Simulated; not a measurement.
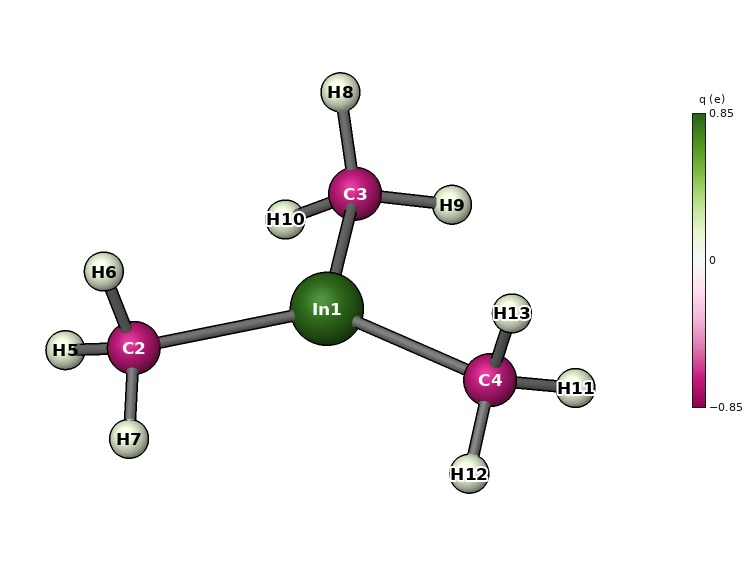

Atoms are coloured by their Mulliken charges. Computed geometry: PBE0-D4/def2-TZVP optimisation. Level of theory: RKS PBE0-D4/def2-TZVP, core potentials on In.

Question: Which atom carries the highest charge (most positive or least negative)?

Answer: In1 (0.82 e).

Question: And the lowest?

Answer: C2, C3, C4 (−0.69 e).

Give the Mulliken charges atom by atom.

| atom | value (e) |
| --- | --- |
| In1 | 0.82 |
| C2 | −0.69 |
| C3 | −0.69 |
| C4 | −0.69 |
| H5 | 0.14 |
| H6 | 0.13 |
| H7 | 0.14 |
| H8 | 0.14 |
| H9 | 0.14 |
| H10 | 0.14 |
| H11 | 0.14 |
| H12 | 0.14 |
| H13 | 0.13 |

Mulliken values depend strongly on the basis set and can even reverse the polarity of a bond.

Time and hardware: a run of the PBE0-D4/def2-TZVP relaxation behind this (13 atoms in its input) took 11 s of wall time on 8 threads of Arm Neoverse V2. The host was shared, and the program was a development build.
